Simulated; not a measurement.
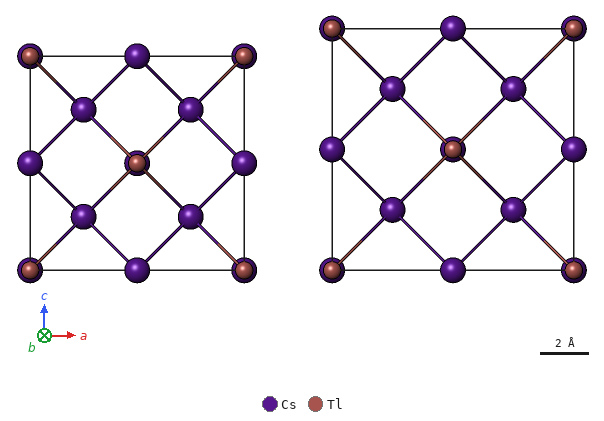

Two geometries of solid Cs₃Tl (built on the BiF3 (D0_3)_225 type), drawn at one scale. One is the start of a relaxation, the other its converged end. Style: ball-and-stick. Shown: the conventional cell (4 times the calculation's cell), along the b axis. Lengths and directions refer to the drawn axes.

The calculation used DFT PBE, scalar-relativistic, plane waves, PAW. (plane-wave cutoff 420 eV; k-point mesh 10 × 10 × 10; occupations gaussian; smearing width 0.1 eV; no spin polarisation; cell and atoms relaxed; force threshold 0.01 eV/Å; at most 80 steps)

Which geometry has the lower energy?

Answer. The right one is the relaxed one. Case: BiF3 (D0_3) type (Fm-3m, No. 225). After 6 accepted moves (8 points after the start) the energy has fallen by 0.433 eV per cell of the calculation. All forces vanish by symmetry, so only the cell relaxes. The pressure goes from 2.35 to 0.00 GPa. At 2 points the geometry stayed and the basis and grid were re-selected for the new cell (energy shift of 8.1 meV per cell of the calculation at most each time). The atoms keep their places relative to the cell (all moves are under 0.005 Å). The drawn cell changes as follows: a = b = c 9.110 → 10.287 Å (+12.9 %); the volume changes by +44.0 %. Some distances before and after: Cs–Tl 3.945 → 4.454 Å, Cs–Cs 3.945 → 4.454 Å. The space group stays Fm-3m (No. 225).

The PBE cell relaxation behind this (4 atoms in its input) took 2.4 min of wall time on one thread of Arm Neoverse V1, with a peak memory of 0.62 GiB. Command: `dft run input.yaml --threads 1 --pin off --max-ram 2560MiB --backend cpu --events-out ev --progress --plain --runs-dir out`. The host was shared, and the program was a development build.
